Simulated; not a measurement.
# SiCl: what a guessed cell relaxes into

Where does this trial cell of SiCl go when cell and atoms are let free?

Program: an electronic-structure code. Level of theory: DFT PBE, scalar-relativistic, plane waves, PAW. These are calculated values, not measurements.

### Step 1. Starting point

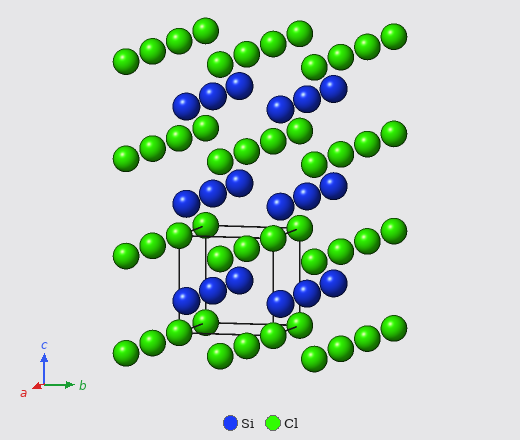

Start, viewed slightly off an axis; silicon blue, chlorine green. 3×2×3 cells are drawn. Atoms on the faces are drawn again on the opposite ones.

Coordinates:

```xyz
2
Lattice="3.5600 0.0000 0.0000 0.0000 3.5600 0.0000 0.0000 0.0000 3.5600" Properties=species:S:1:pos:R:3 pbc="T T T"
Si    1.7800    1.7800    1.7800
Cl    0.0000    0.0000    0.0000
```

The cell is invented: species swapped into a database cell of YAu (Pm-3m, No. 221), with Si on the Y sites and Cl on the Au sites. Its size is a rough estimate.

### Step 2. Probe: one point on a coarse mesh

input.yaml

```yaml
crystal:
  lattice:
    - [3.55998278, 0.0, 0.0]
    - [0.0, 3.55998278, 0.0]
    - [0.0, 0.0, 3.55998278]
  atoms:
    - { symbol: Si, position: [0.5, 0.5, 0.5] }
    - { symbol: Cl, position: [0.0, 0.0, 0.0] }
basis:
  ecutwfc: 420
kpoints:
  mp_grid: { grid: [6, 6, 6] }
hamiltonian:
  xc: pbe
scf:
  occupations: { method: gaussian, width: 0.1 }
  lower_state_search: "off"
output:
  forces: true
  stress: true
  eigenvalues: true
```

Command:

```sh
$ dft run input.yaml --threads 1 --pin off --max-ram 2560MiB --backend cpu --events-out ev --progress --plain --runs-dir out
```

What it wrote:

```text
[... 32 lines left out ...]
SCF 1 converged in 6 iterations: F = -1714.106818 eV  dr2 = 1.77e-12
SCF converged after 6 iterations
Free energy (F): -1714.106818 eV
Harris-Foulkes:  -1714.106818 eV  (|F-HF|=9.09e-13)
Internal energy: -1714.104119 eV  (E = F + TS)
E sigma→0 (E₀):  -1714.105469 eV
Entropy (-TS):   -0.002699 eV (-1.350 meV/atom)
Fermi energy:    5.755449 eV
--- Per-component energies (eV) ---
  E_band       = -10.043440
  E_kinetic    = 192.913387
  E_local      = -241.516575  (includes V_loc(G=0)·N_el)
  E_nonlocal   = 54.746135
  E_hartree    = 72.784881
  E_xc         = -159.200684
  E_vxc        = -164.425869  (∫ρ·V_xc dr)
  E_paw        = -1170.021492  (= ΣΔE_a)
  E_vpaw       = 2.669637  (= ΣTr[D̂ρ^β])
  E_aug_tail   = 0.000100  (compensation charges beyond the density's cutoff)
  E_ewald      = -463.809870
  E_smearing   = -0.002699  (= −TS)
  E_closure    = 0.000000  (closes the sum)
  Σ components = -1714.106818   (vs F -1714.106818, Δ=0.00e0)
--- Forces (eV/Å), atoms counted from 1 ---
  atom   1  Si     0.00000000     0.00000000     0.00000000
  atom   2  Cl    -0.00000000    -0.00000000    -0.00000000
  max |Σ_I F_I| component: 5.88e-31 eV/Å
--- Stress (GPa, compression-positive) ---
       -4.599028       0.000000       0.000000
       -0.000000      -4.599028      -0.000000
        0.000000       0.000000      -4.599028
  P = ⅓ Tr σ = -4.5990 GPa (-45.990 kbar)
--- Band table (eV; the first three rows and the last of 20) ---
  k-point 0: bands = ["-10.8342", "-1.6786", "1.7752", "1.7752", "1.7752", "8.9220", "8.9220", "8.9220", "9.7237", "9.7237"]
  k-point 1: bands = ["-10.7341", "-2.0395", "1.8966", "1.8966", "1.8987", "7.4825", "8.6181", "8.6181", "10.0343", "11.4205"]
  k-point 2: bands = ["-10.5168", "-2.7708", "2.1687", "2.1687", "2.5087", "5.5973", "7.9829", "7.9829", "10.9555", "14.2460"]
  k-point 19: bands = ["-9.8498", "0.2787", "0.7973", "0.7973", "0.7973", "4.2033", "4.2033", "4.2033", "15.7089", "15.7089"]
```

Run time: 0.64 s. Hardware: 1 thread of Arm Neoverse V2, shared host; peak memory 0.26 GiB.

The probe gives pressure -4.6 GPa, largest force 0.00 eV/Å, gap on this mesh none (metal). A cheap, loose relaxation comes first.

### Step 3. Rough relaxation on the coarse mesh

input.yaml: that of step 2 with these lines changed.

```diff
@@ -21 +21,6 @@
   eigenvalues: true
+relax:
+  adjacent_minimum: "off"
+  f_tol: 0.04
+  max_steps: 70
+  cell: { stress_tol: 0.4 }
```

Command:

```sh
$ dft run input.yaml --threads 1 --pin off --max-ram 2560MiB --backend cpu --events-out ev --progress --plain --runs-dir out
```

What it wrote:

```text
Warning: RAYON_NUM_THREADS=1 ignored (pool sized by the plan → 1); use --threads N
Engine: dft, aarch64-unknown-linux-gnu
Pseudopotentials: kind: paw
Pseudopotential: Si, paw, valence charge 4, recommended cutoff 420 eV (normal), Si.paw
Pseudopotential: Cl, paw, valence charge 7, recommended cutoff 420 eV (normal), Cl.paw
Functional definition: PBE
  parameter kappa = 0.804
  parameter beta = 0.06672455060314922
  exchange = pbe_x(kappa = kappa, mu = beta*pi^2/3)
  correlation = pbe_c(beta = beta)
Crystal: 2 atoms, lattice volume = 45.117 Å³
Basis set: ecut = 420 eV, 895 PW (Γ), exchange–correlation on 48×48×48 points (8 copies of the dense FFT grid, shifted against one another)
Bands: 10, of which v1, the nominal top of the filled ones, is band 6 counted from 1 (5 counted from 0)
Symmetry: 48 space group operations
Space group: Pm-3m (ITA 221), of the structure as read, at distance tolerance 3.6e-5 Å
k-points: 20 of 216
Non-local potential: Si, projectors of the file, l = 0: 2, l = 1: 2, l = 2: 2
Non-local potential: Cl, projectors of the file, l = 0: 2, l = 1: 2, l = 2: 2
PAW form: soft (Blöchl's): semilocal exchange-correlation on the pseudo side does not see the compensation charge
PAW one-centre angular grid: Si, 110 points (default); XC on 64 Gauss nodes
PAW one-centre angular grid: Cl, 110 points (default); XC on 64 Gauss nodes
Initial density: superposition of atomic densities (neutral atoms: chi_scale 0, normalization atom), corrected by the library's trained network
Initial wavefunctions: pseudopotential atomic-orbital guess
Functional: x = pbe(κ = 0.804, μ = 0.2195149727645171), c = pbe(β = 0.06672455060314922)
SCF iter   1: F=—  HF=-1714.106199 eV  |F-HF|=—  |Δ(HF+E_count)|=         —  Δρ=1.71e-3  dr2=2.26e-3  ethr=1.77e-3  ⟨swp⟩=7.5  Hψ=1530  notcnv=0
preconditioner: auto → none  [insulator: Δε(μ)=0.229 eV  Ē_g=10.724 eV  σ=0.100 eV  W_gap=0.81  n_scr=6 (ndim 8)  ℏωp=18.3 eV  f_vac=0.000  D(μ)=0.52/eV (n_scr^D=0)  ε∞_Penn≈3.9]
SCF iter   2: F=—  HF=-1714.106572 eV  |F-HF|=—  |Δ(HF+E_count)|=   3.73e-4  Δρ=7.45e-4  dr2=3.84e-4  ethr=2.05e-5  ⟨swp⟩=1.9  Hψ=406  notcnv=0
SCF iter   3: F=—  HF=-1714.106762 eV  |F-HF|=—  |Δ(HF+E_count)|=   1.90e-4  Δρ=9.62e-5  dr2=3.07e-6  ethr=3.49e-6  ⟨swp⟩=2.4  Hψ=273  notcnv=0
SCF iter   4: F=—  HF=-1714.106818 eV  |F-HF|=—  |Δ(HF+E_count)|=   5.61e-5  Δρ=1.70e-5  dr2=4.86e-8  ethr=2.79e-8  ⟨swp⟩=2.1  Hψ=291  notcnv=0
iter 5 did not close the SCF: its close was put off for the readings that it lacked (scf_convergence_deferred on its scf_iter line)
SCF iter   5: F=-1714.106818 eV  HF=-1714.106818 eV  |F-HF|=5.27e-10  |Δ(HF+E_count)|=   2.12e-7  Δρ=7.74e-7  dr2=1.33e-10  ethr=4.42e-10  ⟨swp⟩=2.0  Hψ=296  notcnv=0
SCF iter   6: F=-1714.106818 eV  HF=-1714.106818 eV  |F-HF|=6.82e-13  |Δ(HF+E_count)|=  6.69e-10  Δρ=5.91e-8  dr2=1.76e-12  ethr=1.21e-12  ⟨swp⟩=2.2  Hψ=758  notcnv=0
SCF 1 converged in 6 iterations: F = -1714.106818 eV  dr2 = 1.76e-12
relax step   1: F+E_penalty+E_count = -1714.10681807 eV  Δ(F+E_penalty+E_count) = +0.000e0 eV  max|allowed force component| = 6.409e-31 eV/Å  Δτ_max = 0.0000 Å  P = -4.599 GPa  Ω = 45.117 Å³  (6 SCF iters, dr2 threshold 1.00e-7 eV, accepted)
Crystal: 2 atoms, lattice volume = 40.642 Å³
Basis set: ecut = 420 eV, 799 PW (Γ), exchange–correlation on 48×48×48 points (8 copies of the dense FFT grid, shifted against one another)
Initial density: handed on by an earlier stage of this run
Initial wavefunctions: those handed on with the density
iter 1 solved again at ethr=2.17e-4 eV; its pass at ethr=3.10e-3 eV (dr2=2.39e-2 eV) is discarded
SCF iter   1: F=—  HF=-1714.197929 eV  |F-HF|=—  |Δ(HF+E_count)|=         —  Δρ=4.68e-3  dr2=2.14e-2  ethr=2.17e-4  ⟨swp⟩=1.0  Hψ=1700  notcnv=0
preconditioner: auto → none  [insulator: Δε(μ)=0.143 eV  Ē_g=11.162 eV  σ=0.100 eV  W_gap=0.66  n_scr=6 (ndim 8)  ℏωp=19.3 eV  f_vac=0.000  D(μ)=1.16/eV (n_scr^D=6)  ε∞_Penn≈4.0]
SCF iter   2: F=—  HF=-1714.192696 eV  |F-HF|=—  |Δ(HF+E_count)|=   5.23e-3  Δρ=2.00e-3  dr2=3.86e-3  ethr=1.95e-4  ⟨swp⟩=1.0  Hψ=200  notcnv=0
SCF iter   3: F=—  HF=-1714.191572 eV  |F-HF|=—  |Δ(HF+E_count)|=   1.12e-3  Δρ=1.89e-4  dr2=1.73e-5  ethr=3.51e-5  ⟨swp⟩=1.9  Hψ=243  notcnv=0
SCF iter   4: F=—  HF=-1714.191612 eV  |F-HF|=—  |Δ(HF+E_count)|=   4.02e-5  Δρ=3.87e-5  dr2=2.46e-7  ethr=1.58e-7  ⟨swp⟩=2.6  Hψ=321  notcnv=0
iter 5 did not close the SCF: its close was put off for the readings that it lacked (scf_convergence_deferred on its scf_iter line)
SCF iter   5: F=-1714.191613 eV  HF=-1714.191613 eV  |F-HF|=4.45e-9  |Δ(HF+E_count)|=   6.04e-7  Δρ=3.36e-6  dr2=2.62e-9  ethr=2.24e-9  ⟨swp⟩=2.1  Hψ=298  notcnv=0
SCF iter   6: F=-1714.191613 eV  HF=-1714.191613 eV  |F-HF|=4.14e-11  |Δ(HF+E_count)|=   5.49e-9  Δρ=3.01e-7  dr2=6.18e-11  ethr=2.38e-11  ⟨swp⟩=2.1  Hψ=803  notcnv=0
SCF 2 converged in 6 iterations: F = -1714.191613 eV  dr2 = 6.18e-11
relax step   2: F+E_penalty+E_count = -1714.19161296 eV  Δ(F+E_penalty+E_count) = -8.479e-2 eV  max|allowed force component| = 5.084e-32 eV/Å  Δτ_max = 0.0000 Å  P = -1.196 GPa  Ω = 40.642 Å³  energy of the carried Pulay correction = +1.807e-4 eV  (6 SCF iters, dr2 threshold 2.00e-7 eV, accepted)
Crystal: 2 atoms, lattice volume = 39.274 Å³
Basis set: ecut = 420 eV, 751 PW (Γ), exchange–correlation on 48×48×48 points (8 copies of the dense FFT grid, shifted against one another)
iter 1 solved again at ethr=2.54e-5 eV; its pass at ethr=3.10e-3 eV (dr2=2.79e-3 eV) is discarded
SCF iter   1: F=—  HF=-1714.197021 eV  |F-HF|=—  |Δ(HF+E_count)|=         —  Δρ=1.73e-3  dr2=2.73e-3  ethr=2.54e-5  ⟨swp⟩=1.0  Hψ=1627  notcnv=0
preconditioner: auto → none  [insulator: Δε(μ)=0.223 eV  Ē_g=11.381 eV  σ=0.100 eV  W_gap=0.57  n_scr=6 (ndim 8)  ℏωp=19.7 eV  f_vac=0.000  D(μ)=1.53/eV (n_scr^D=18)  ε∞_Penn≈4.0]
SCF iter   2: F=—  HF=-1714.196358 eV  |F-HF|=—  |Δ(HF+E_count)|=   6.63e-4  Δρ=7.31e-4  dr2=4.82e-4  ethr=2.48e-5  ⟨swp⟩=1.0  Hψ=200  notcnv=0
SCF iter   3: F=—  HF=-1714.196223 eV  |F-HF|=—  |Δ(HF+E_count)|=   1.35e-4  Δρ=7.07e-5  dr2=2.11e-6  ethr=4.38e-6  ⟨swp⟩=2.1  Hψ=247  notcnv=0
SCF iter   4: F=—  HF=-1714.196261 eV  |F-HF|=—  |Δ(HF+E_count)|=   3.86e-5  Δρ=1.35e-5  dr2=2.92e-8  ethr=1.92e-8  ⟨swp⟩=2.6  Hψ=314  notcnv=0
iter 5 did not close the SCF: its close was put off for the readings that it lacked (scf_convergence_deferred on its scf_iter line)
SCF iter   5: F=-1714.196261 eV  HF=-1714.196261 eV  |F-HF|=5.17e-10  |Δ(HF+E_count)|=   6.56e-8  Δρ=1.14e-6  dr2=2.48e-10  ethr=2.66e-10  ⟨swp⟩=2.0  Hψ=290  notcnv=0
SCF iter   6: F=-1714.196261 eV  HF=-1714.196261 eV  |F-HF|=2.73e-12  |Δ(HF+E_count)|=  6.51e-10  Δρ=9.38e-8  dr2=5.38e-12  ethr=2.25e-12  ⟨swp⟩=1.0  Hψ=585  notcnv=0
SCF 3 converged in 6 iterations: F = -1714.196261 eV  dr2 = 5.38e-12
relax step   3: F+E_penalty+E_count = -1714.19626121 eV  Δ(F+E_penalty+E_count) = -4.648e-3 eV  max|allowed force component| = 6.779e-32 eV/Å  Δτ_max = 0.0000 Å  P = +0.145 GPa  Ω = 39.274 Å³  energy of the carried Pulay correction = +2.398e-4 eV  (6 SCF iters, dr2 threshold 2.00e-7 eV, accepted)
Initial wavefunctions: pseudopotential atomic-orbital guess (no wavefunctions were taken with the density)
iter 1 solved again at ethr=1.29e-6 eV; its pass at ethr=3.10e-3 eV (dr2=1.42e-4 eV) is discarded
SCF iter   1: F=—  HF=-1714.196091 eV  |F-HF|=—  |Δ(HF+E_count)|=         —  Δρ=2.82e-5  dr2=2.86e-8  ethr=1.29e-6  ⟨swp⟩=2.4  Hψ=1959  notcnv=0
eigensolver tolerance schedule: the retry pair's looser diagonalisation over-reported the residual by 4962.39 of it (diagonalisation noise at an unbounded share of the residual, at the tolerance the schedule requests for it); recorded, not acted on — ethr = c·dr2/N_el stays at c = 1.0e-1
preconditioner: auto → none  [insulator: Δε(μ)=0.215 eV  Ē_g=11.404 eV  σ=0.100 eV  W_gap=0.55  n_scr=6 (ndim 8)  ℏωp=19.7 eV  f_vac=0.000  D(μ)=1.53/eV (n_scr^D=18)  ε∞_Penn≈4.0]
SCF iter   2: F=—  HF=-1714.196120 eV  |F-HF|=—  |Δ(HF+E_count)|=   2.95e-5  Δρ=1.43e-5  dr2=7.52e-9  ethr=2.60e-10  ⟨swp⟩=2.8  Hψ=345  notcnv=0
iter 3 did not close the SCF: its close was put off for the readings that it lacked (scf_convergence_deferred on its scf_iter line)
SCF iter   3: F=-1714.196120 eV  HF=-1714.196120 eV  |F-HF|=5.02e-9  |Δ(HF+E_count)|=   1.54e-7  Δρ=2.72e-6  dr2=5.39e-10  ethr=6.84e-11  ⟨swp⟩=2.1  Hψ=307  notcnv=0
iter 4 did not close the SCF: its close was put off for the readings that it lacked (scf_convergence_deferred on its scf_iter line)
SCF iter   4: F=-1714.196120 eV  HF=-1714.196120 eV  |F-HF|=2.66e-11  |Δ(HF+E_count)|=   5.24e-9  Δρ=4.91e-7  dr2=8.09e-11  ethr=4.90e-12  ⟨swp⟩=2.0  Hψ=297  notcnv=0
iter 5 did not close the SCF: its close was put off for the readings that it lacked (scf_convergence_deferred on its scf_iter line)
SCF iter   5: F=-1714.196120 eV  HF=-1714.196120 eV  |F-HF|=5.00e-12  |Δ(HF+E_count)|=  9.32e-12  Δρ=1.51e-7  dr2=9.03e-12  ethr=1.00e-12  ⟨swp⟩=2.0  Hψ=314  notcnv=0
SCF iter   6: F=-1714.196120 eV  HF=-1714.196120 eV  |F-HF|=4.55e-13  |Δ(HF+E_count)|=  3.41e-12  Δρ=3.92e-8  dr2=6.14e-13  ethr=1.00e-12  ⟨swp⟩=1.9  Hψ=538  notcnv=0
SCF 4 converged in 6 iterations: F = -1714.196120 eV  dr2 = 6.14e-13
relax step   4: F+E_penalty+E_count = -1714.19612031 eV  Δ(F+E_penalty+E_count) = +1.409e-4 eV  max|allowed force component| = 7.396e-32 eV/Å  Δτ_max = 0.0000 Å  P = +0.139 GPa  Ω = 39.274 Å³  stress off target by 1.39e-1 GPa  SCF on the basis re-selected at this cell (its energy is not comparable with the rows above)  (6 SCF iters)
basis re-selected at this cell: Δ(F+E_penalty+E_count) = +1.409e-4 eV, ΔP = -0.005 GPa vs the last step (what re-selecting the basis moved, of the pressure what is left beyond the Pulay correction that the steps carried, after the strain that the cell walked since its last selection, with what the two solves' SCF thresholds leave and, on support functions, any second-order correction that the steps lacked; it is no measure of the basis error at this ecutwfc). This SCF's stress stands 1.39e-1 GPa from its target on what of the cell is left free (relax.cell.stress_tol is 4.00e-1 GPa) and its largest allowed force component is 7.40e-32 eV/Å (relax.f_tol is 4.00e-2 eV/Å): within both
SCF converged after 6 iterations
Free energy (F): -1714.196120 eV
Harris-Foulkes:  -1714.196120 eV  (|F-HF|=4.55e-13)
Internal energy: -1714.188469 eV  (E = F + TS)
E sigma→0 (E₀):  -1714.192295 eV
Entropy (-TS):   -0.007651 eV (-3.825 meV/atom)
Fermi energy:    7.487534 eV
--- Per-component energies (eV) ---
  E_band       = 3.034612
  E_kinetic    = 195.724469
  E_local      = -212.997184  (includes V_loc(G=0)·N_el)
  E_nonlocal   = 55.056071
  E_hartree    = 64.506446
  E_xc         = -160.622744
  E_vxc        = -166.371705  (∫ρ·V_xc dr)
  E_paw        = -1170.099414  (= ΣΔE_a)
  E_vpaw       = 2.609960  (= ΣTr[D̂ρ^β])
  E_aug_tail   = 0.000099  (compensation charges beyond the density's cutoff)
  E_ewald      = -485.756214
  E_smearing   = -0.007651  (= −TS)
  E_closure    = 0.000000  (closes the sum)
  Σ components = -1714.196120   (vs F -1714.196120, Δ=0.00e0)
--- Forces (eV/Å), atoms counted from 1 ---
  atom   1  Si     0.00000000     0.00000000     0.00000000
  atom   2  Cl    -0.00000000     0.00000000    -0.00000000
  max |Σ_I F_I| component: 1.81e-31 eV/Å
--- Stress (GPa, compression-positive) ---
        0.139421       0.000000       0.000000
        0.000000       0.139421      -0.000000
        0.000000      -0.000000       0.139421
  P = ⅓ Tr σ = 0.1394 GPa (1.394 kbar)
--- Band table (eV; the first three rows and the last of 20) ---
  k-point 0: bands = ["-10.0604", "0.0384", "2.9331", "2.9331", "2.9331", "10.8594", "10.8594", "11.2744", "11.2744", "11.2744"]
  k-point 1: bands = ["-9.9191", "-0.6162", "3.0790", "3.0790", "3.2278", "9.4889", "10.8353", "10.8353", "11.2030", "13.0150"]
  k-point 2: bands = ["-9.6027", "-1.7801", "3.4103", "3.4103", "4.1176", "7.4966", "9.9506", "9.9506", "12.2276", "16.2200"]
  k-point 19: bands = ["-8.6178", "1.6864", "1.6864", "1.6864", "2.3017", "5.4119", "5.4119", "5.4119", "18.2299", "18.2299"]
--- Relaxed structure (3 steps of the walk, 3 accepted, 1 SCFs on fresh bases) ---
  F+E_penalty+E_count = -1714.19612031 eV   max|allowed force component| = 7.396e-32 eV/Å   (the final SCF, on the basis selected at the relaxed cell)
  cell:  # Å, volume = 39.2743 Å³
    - [3.3991436525199767, 1.0271626370065257e-33, 3.8518598887744713e-34]
    - [-8.987673073807101e-34, 3.3991436525199767, 0.0]
    - [6.419766481290787e-35, 0.0, 3.3991436525199767]
  atoms:
    - { symbol: Si, position: [0.5, 0.5, 0.5] }
    - { symbol: Cl, position: [-8.328655412940721e-48, 7.213255656580204e-35, -1.4426511313160423e-34] }
```

Wall time 2.6 s (1 thread of Arm Neoverse V2, shared host); peak memory 0.27 GiB.

The steps of the relaxation:

| step | energy from step 1 (eV/cell) | largest force component (eV/Å) | pressure (GPa) | volume (Å³) |
| --- | --- | --- | --- | --- |
| 1 | 0.0000 | 0.0000 | -4.60 | 45.12 |
| 2 | -0.0848 | 0.0000 | -1.20 | 40.64 |
| 3 | -0.0894 | 0.0000 | 0.14 | 39.27 |
| 4 | -0.0893 | 0.0000 | 0.14 | 39.27 |

Step 1 is the start. Step 4 repeats the geometry before it on a plane-wave basis chosen anew for that cell, so its energy need not be comparable with the rows above.

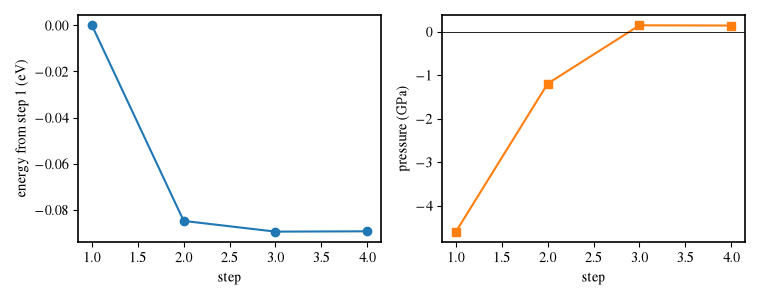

Energy and pressure along the relaxation.

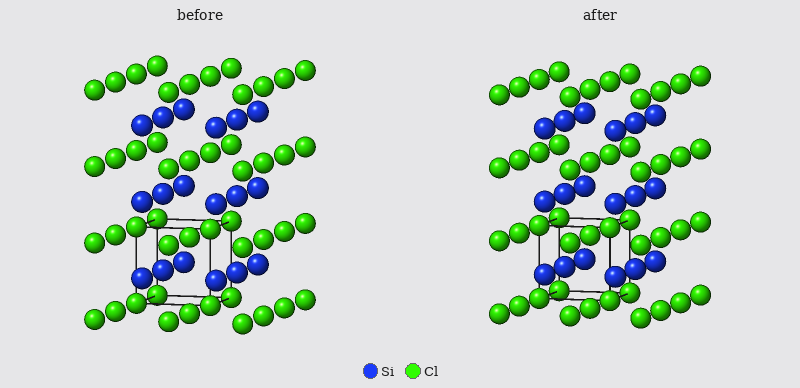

Before and after, at one scale.

|  | before | after | change |
| --- | --- | --- | --- |
| a (Å) | 3.560 | 3.399 | -4.5 % |
| b (Å) | 3.560 | 3.399 | -4.5 % |
| c (Å) | 3.560 | 3.399 | -4.5 % |
| volume (Å³/atom) | 22.56 | 19.64 | -13.0 % |
| shortest distance (Å) | 3.083 | 2.944 | -4.5 % |
| space group (0.01 Å) | Pm-3m | Pm-3m | same |

Forces and stress were held to the start's 48 operations: a distortion of lower symmetry was not tested.

(Part 1 of 2 ends here.)
